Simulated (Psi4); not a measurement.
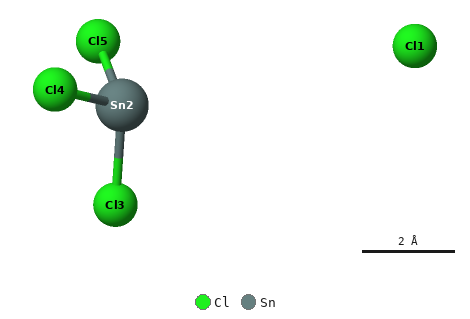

**Figure 1.** The structure as given in the input (ball-and-stick view, seen at a tilt; atoms are numbered from 1 in the order of the input). Sticks mark near contacts.

**SnCl4: single-point calculation**

- system: SnCl4
- method: TPSSh/def2-SVP, UKS, dispersion D3(BJ) (Psi4 1.11)

The run did not end well.

## Input (calc.dat)
```
memory 1600 mb

molecule system {
  0 1
  Cl
  Sn 1 6.8625
  Cl 2 2.287458 1 109.47045
  Cl 2 2.287395 3 109.47141 1 -119.99967
  Cl 2 2.287446 4 109.47266 3 120.00058
  symmetry c1
}

set reference uks
set guess_mix true

set reference uhf
set stability_analysis follow
set max_attempts 5
energy('scf/def2-SVP')
set reference uks
set stability_analysis none
set guess read
set guess_mix false

energy_value, wavefunction = energy('tpssh-d3bj2b/def2-SVP', return_wfn=True)
```

Hardware: 1 thread of Intel Xeon (Granite Rapids), 64 GiB of memory available, shared host.

Command:
```bash
psi4 -i calc.dat -o calc.out -n 1
```

## Log
```
Psi4 1.11 release

   => Loading Basis Set <=

    Name: DEF2-SVP
    Role: ORBITAL
    Keyword: BASIS

    !!!  WARNING: ECP capability is in beta. Please check occupations closely.  !!!

         ---------------------------------------------------------
                                   SCF
                              UHF Reference
                        1 Threads,   1525 MiB Core
         ---------------------------------------------------------

  ==> Geometry <==

    Molecular point group: c1
    Full point group: C1

    Geometry (in Angstrom), charge = 0, multiplicity = 1:

       Center              X                  Y                   Z               Mass
    ------------   -----------------  -----------------  -----------------  -----------------
         CL           0.000008986847     0.000012021665    -6.246640389450    34.968852682000
         SN           0.000008986847     0.000012021665     0.615859610550   119.902201630000
         CL           0.000008986847    -2.156634318299     1.378316603490    34.968852682000
         CL           1.867663211652     1.078292824676     1.378325408110    34.968852682000
         CL          -1.867711999702     1.078288251730     1.378321341392    34.968852682000

  Running in c1 symmetry.

  Rotational constants: A =      0.03455  B =      0.00910  C =      0.00910 [cm^-1]
  Rotational constants: A =   1035.78119  B =    272.70086  C =    272.70020 [MHz]
  Nuclear repulsion =  469.128281915256025

  Charge       = 0
  Multiplicity = 1
  Electrons    = 90
  Nalpha       = 45
  Nbeta        = 45

  ==> Algorithm <==

  SCF Algorithm Type is DF.
  DIIS enabled.
  MOM disabled.
  Fractional occupation disabled.
  Guess Type is SAD.
  Energy threshold   = 1.00e-06
  Density threshold  = 1.00e-06
  Integral threshold = 1.00e-12

  ==> Primary Basis <==

  Basis Set: DEF2-SVP
    Blend: DEF2-SVP
    Number of shells: 42
    Number of basis functions: 98
    Number of Cartesian functions: 104
    Spherical Harmonics?: true
    Max angular momentum: 2

  Core potential: DEF2-SVP
    Number of shells: 4
    Number of ECP primitives: 18
    Number of ECP core electrons: 28
    Max angular momentum: 3

   => Loading Basis Set <=

    Name: (DEF2-SVP AUX)
    Role: JKFIT
    Keyword: DF_BASIS_SCF

  ==> Integral Setup <==

  DFHelper Memory: AOs need 0.044 GiB; user supplied 1.118 GiB.
  SCF_SUBTYPE=INCORE selected. In-core MEM_DF algorithm will be used.
  Using in-core AOs.

  ==> MemDFJK: Density-Fitted J/K Matrices <==

    J tasked:                   Yes
    K tasked:                   Yes
    wK tasked:                   No
    Memory [MiB]:              1144
    Algorithm:                 Core
    Schwarz Cutoff:           1E-12
    Mask sparsity (%):      27.9883
    Fitting Condition:        1E-10

   => Auxiliary Basis Set <=

  Basis Set: (DEF2-SVP AUX)
    Blend: DEF2-UNIVERSAL-JKFIT
    Number of shells: 198
    Number of basis functions: 730
    Number of Cartesian functions: 929
    Spherical Harmonics?: true
    Max angular momentum: 5

  Minimum eigenvalue in the overlap matrix is 2.6287334687E-02.
  Reciprocal condition number of the overlap matrix is 7.7944883151E-03.
    Using symmetric orthogonalization.

  ==> Pre-Iterations <==

  SCF Guess: Superposition of Atomic Densities via on-the-fly atomic UHF (no occupation information).

   -------------------------
    Irrep   Nso     Nmo
   -------------------------
     A         98      98
   -------------------------
    Total      98      98
   -------------------------

  ==> Iterations <==

                           Total Energy        Delta E     RMS |[F,P]|

   @DF-UHF iter SAD: -2048.75474078141860   -2.04875e+03   0.00000e+00
  Mixing beta HOMO/LUMO orbitals (45,46)
   @DF-UHF iter   1: -2050.49627645443798   -1.74154e+00   4.47539e-03 DIIS/ADIIS
   @DF-UHF iter   2: -2050.21156389309317    2.84713e-01   7.19221e-03 DIIS/ADIIS
   @DF-UHF iter   3: -2050.29509014290852   -8.35262e-02   7.85721e-03 DIIS/ADIIS
   @DF-UHF iter   4: -2050.59140852478049   -2.96318e-01   2.95874e-03 DIIS/ADIIS
   @DF-UHF iter   5: -2050.40756393849097    1.83845e-01   4.44423e-03 DIIS/ADIIS
   @DF-UHF iter   6: -2050.62569073295572   -2.18127e-01   1.82781e-03 DIIS/ADIIS
   @DF-UHF iter   7: -2050.41632733218285    2.09363e-01   4.25264e-03 DIIS/ADIIS
   @DF-UHF iter   8: -2050.42243649106604   -6.10916e-03   4.14026e-03 DIIS/ADIIS
   @DF-UHF iter   9: -2050.49814218909296   -7.57057e-02   3.94606e-03 DIIS/ADIIS
   @DF-UHF iter  10: -2050.74783531947287   -2.49693e-01   1.15899e-03 DIIS/ADIIS
[... 80 lines of further cycles ...]
   @DF-UHF iter  91: -2050.69752374286554    1.51267e-05   9.96487e-05 DIIS
   @DF-UHF iter  92: -2050.69751089302508    1.28498e-05   6.56130e-05 DIIS
   @DF-UHF iter  93: -2050.69756072857626   -4.98356e-05   4.00850e-05 DIIS
   @DF-UHF iter  94: -2050.69748851402937    7.22145e-05   4.87317e-05 DIIS
   @DF-UHF iter  95: -2050.69748934783684   -8.33807e-07   7.20484e-05 DIIS
   @DF-UHF iter  96: -2050.69751362794477   -2.42801e-05   6.61690e-05 DIIS
   @DF-UHF iter  97: -2050.69746981913841    4.38088e-05   1.17883e-04 DIIS/ADIIS
   @DF-UHF iter  98: -2050.69726383428451    2.05985e-04   2.12402e-04 DIIS/ADIIS
   @DF-UHF iter  99: -2050.69727909256153   -1.52583e-05   2.67021e-04 DIIS/ADIIS
   @DF-UHF iter 100: -2050.69706573096255    2.13362e-04   3.37289e-04 DIIS/ADIIS

PsiException: Could not converge SCF iterations in 100 iterations.

  Failed to converge.

psi4.driver.p4util.exceptions.SCFConvergenceError: Could not converge SCF iterations in 100 iterations.

Printing out the relevant lines from the Psithon --> Python processed input file:
    core.set_global_option("REFERENCE", "uks")
    core.set_global_option("GUESS_MIX", "true")
    core.set_global_option("REFERENCE", "uhf")
    core.set_global_option("STABILITY_ANALYSIS", "follow")
    core.set_global_option("MAX_ATTEMPTS", 5)
--> energy('scf/def2-SVP')
    core.set_global_option("REFERENCE", "uks")
    core.set_global_option("STABILITY_ANALYSIS", "none")
    core.set_global_option("GUESS", "read")
    core.set_global_option("GUESS_MIX", "false")
    energy_value, wavefunction = energy('tpssh-d3bj2b/def2-SVP', return_wfn=True)

!-------------------------------------------------------!
!                                                       !
!  Could not converge SCF iterations in 100 iterations. !
!                                                       !
!-------------------------------------------------------!

    Psi4 run time: 0:00:08.83
```

## Outcome

- outcome: not converged
- wall time: 10 s
- peak memory: 0.26 GiB

The run did not converge: “Could not converge SCF iterations in 100 iterations.” Its last values are not results.
